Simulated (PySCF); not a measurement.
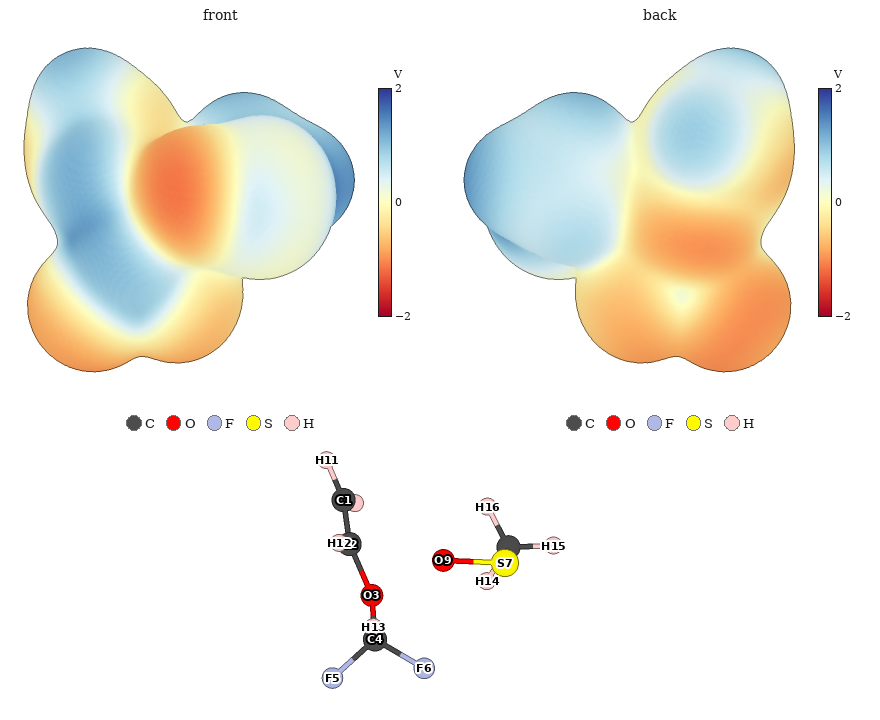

C₄H₇F₂O₂S (doublet). The molecular electrostatic potential painted on the density surface at 0.002 e/bohr³, seen from the front and from behind; the colour scale runs from red (negative) to blue (positive). The bare structure is drawn below in the same view.

Geometry: GFN2-xTB; at this geometry the atoms fall into two loosely joined parts.

Computed with PySCF 2.14.0, density-fitted response routines, UKS B3LYP, pcH-1 on C F H O S, non-relativistic, mean-field spin-orbit, GIAO.

Input file:

```
{"job": {"kind": "epr", "basis": "pcH-1"}, "charge": 0, "multiplicity": 2}
C     -0.757440    -0.527791     2.206176
C     -1.110611    -0.460123     0.938035
O     -1.013359     0.725726     0.238141
C     -1.437293     0.740441    -1.039091
F     -2.651017     1.340976    -1.140339
F     -0.598784     1.512503    -1.761903
S      1.845494    -0.875784    -1.725552
C      2.289996     0.245766    -0.355711
O      0.499958    -1.399387    -1.401289
H     -0.401342     0.338509     2.733285
H     -0.826986    -1.453205     2.744188
H     -1.466391    -1.307179     0.366753
H     -1.505021    -0.250717    -1.519683
H      1.606638     1.089664    -0.349732
H      3.306089     0.580332    -0.529699
H      2.212471    -0.290784     0.585011
```

Command:

```sh
OMP_NUM_THREADS=1 python probes_run.py task.json out
```

Where is the surface potential most negative and most positive?

Answer. The most negative region (about −1.1 V) lies over O9, the most positive (about +1.5 V) over S7 and H15. O9 is a likely acceptor of a hydrogen bond.

Cost: the PySCF run behind this (16 atoms in its input) needed 2.3 min (wall time) on one thread of Arm Neoverse V2, with a peak memory of 1.1 GiB. The host was shared with other jobs, which can slow a run.
